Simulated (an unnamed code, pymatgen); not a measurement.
## Diffraction from CoAgS₂ with strain component xx

Space group Pmmm (no. 47), a = 3.3474 Å, b = 3.6940 Å, c = 6.2389 Å.

```csv
site,atom,x,y,z
1a,Ag,0,0,0
1h,Co,1/2,1/2,1/2
2r,S,0,1/2,0.7265
```

The structure is made up (other elements in a known structure type) and was relaxed with DFT (PBE) in that symmetry; it need not be stable.

Simulated with pymatgen: kinematic powder X-ray diffraction, neutral independent atoms without anomalous dispersion, Lorentz-polarisation factor of an unpolarised beam without monochromator; isotropic B of 0.81 Å² (Ag), 1.37 Å² (Co) and 1.47 Å² (S).

Radiation: Cu Kα (mean) X-rays, λ = 1.54184 Å; lines of intensity 2 or more. The frame has x along a, y in the ab plane and z along c*. The series: strain component xx, fractional coordinates held.

Lines within 0.002° are merged and each list is scaled to its strongest, cut at its first lines and, in the strained lists, at 1. Unstrained pattern:

| 2θ (°) | d (Å) | I | hkl |
| --- | --- | --- | --- |
| 14.196 | 6.2389 | 11.1 | 001 |
| 26.630 | 3.3474 | 23.8 | 100 |
| 28.072 | 3.1786 | 100.0 | 011 |
| 28.616 | 3.1194 | 17.0 | 002 |
| 30.302 | 2.9496 | 64.8 | 101 |
| 36.215 | 2.4805 | 17.4 | 110 |
| 37.745 | 2.3833 | 16.2 | 012 |
| 39.079 | 2.3050 | 8.7 | 111 |
| 43.518 | 2.0796 | 2.6 | 003 |
| 46.791 | 1.9415 | 69.2 | 112 |
| 49.340 | 1.8470 | 14.7 | 020 |
| 50.353 | 1.8122 | 10.9 | 013 |
| 51.751 | 1.7665 | 18.1 | 103 |
| 54.854 | 1.6737 | 10.1 | 200 |
| 56.942 | 1.6172 | 4.3 | 120 |
| 58.034 | 1.5893 | 4.1 | 022 |
| 59.006 | 1.5654 | 15.5 | 121 |
| 59.243 | 1.5597 | 7.0 | 004 |
| 62.740 | 1.4809 | 15.2 | 211 |
| 63.031 | 1.4748 | 3.1 | 202 |

Strain -0.005: cell a = 3.3306 Å, b = 3.6940 Å, c = 6.2389 Å, α = 90.00°, β = 90.00°, γ = 90.00°; space group Pmmm.

| 2θ (°) | I | hkl |
| --- | --- | --- |
| 14.196 | 11.1 | 001 |
| 26.767 | 23.5 | 100 |
| 28.072 | 100.0 | 011 |
| 28.616 | 17.0 | 002 |
| 30.423 | 64.1 | 101 |
| 36.318 | 17.3 | 110 |
| 37.745 | 16.2 | 012 |
| 39.177 | 8.6 | 111 |
| 43.518 | 2.6 | 003 |
| 46.875 | 68.8 | 112 |
| 49.340 | 14.7 | 020 |
| 50.353 | 10.9 | 013 |
| 51.829 | 18.0 | 103 |
| 55.153 | 9.9 | 200 |
| 57.015 | 4.3 | 120 |
| 58.034 | 4.1 | 022 |
| 59.077 | 15.4 | 121 |
| 59.243 | 7.0 | 004 |
| 63.016 | 15.0 | 211 |
| 63.305 | 3.0 | 202 |

Strain -0.01: cell a = 3.3139 Å, b = 3.6940 Å, c = 6.2389 Å, α = 90.00°, β = 90.00°, γ = 90.00°; space group Pmmm.

| 2θ (°) | I | hkl |
| --- | --- | --- |
| 14.196 | 11.1 | 001 |
| 26.904 | 23.1 | 100 |
| 28.072 | 100.0 | 011 |
| 28.616 | 17.0 | 002 |
| 30.546 | 63.4 | 101 |
| 36.423 | 17.1 | 110 |
| 37.745 | 16.2 | 012 |
| 39.275 | 8.5 | 111 |
| 43.518 | 2.6 | 003 |
| 46.960 | 68.3 | 112 |
| 49.340 | 14.7 | 020 |
| 50.353 | 10.9 | 013 |
| 51.908 | 17.9 | 103 |
| 55.455 | 9.7 | 200 |
| 57.089 | 4.3 | 120 |
| 58.034 | 4.1 | 022 |
| 59.150 | 15.4 | 121 |
| 59.243 | 7.0 | 004 |
| 63.294 | 14.8 | 211 |
| 63.583 | 3.0 | 202 |

Strain -0.02: cell a = 3.2804 Å, b = 3.6940 Å, c = 6.2389 Å, α = 90.00°, β = 90.00°, γ = 90.00°; space group Pmmm.

```
2θ (°)      I  hkl
14.196   11.1  001
27.184   22.5  100
28.072  100.0  011
28.616   17.0  002
30.795   62.0  101
36.637   16.9  110
37.745   16.2  012
39.475    8.4  111
43.518    2.6  003
47.134   67.5  112
49.340   14.7  020
50.353   10.9  013
52.070   17.7  103
56.071    9.3  200
57.240    4.2  120
58.034    4.1  022
59.243    7.0  004
59.298   15.2  121
63.863   14.3  211
64.150    2.9  202
```

At strain -0.02, 011 at 28.072° hardly moves; 112 at 46.791° moves to 47.134°; 101 at 30.302° moves to 30.795°; 100 at 26.630° moves to 27.184°. The space group is kept, so lines move without splitting. A line shifts by Δ(2θ) = −2 tan θ Δd/d, more at high angle for equal Δd/d.

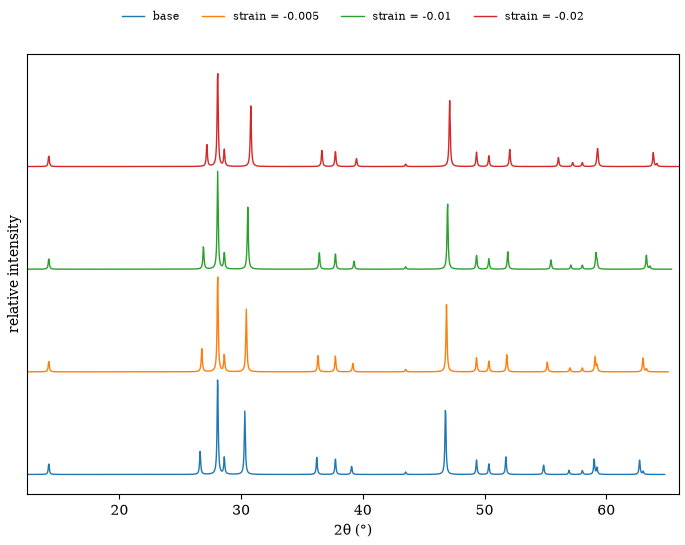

The series, stacked from the base upward.

Measured cost of this study's runs, whether or not they are used above (CoAgS2), all on 4 threads of AMD EPYC 9B45 (Zen 5), shared host:

| program | run | level | atoms | k-mesh | cutoff | runs | wall time |
| --- | --- | --- | --- | --- | --- | --- | --- |
| pymatgen | X-ray powder pattern | – | – | – | – | 4 | 0.81 to 0.83 s each |
| unnamed code | cell relaxation | PBE, spin-polarised | 4 | 8×7×5 | 420 eV | 1 | 9.3 s |

[Logs are printed without paths, hosts, clocks, repeated set-up lines and the standing remarks that a program may print on its own settings, such as how far it seeks lower states.]

[A formula made up here can match a known compound.]
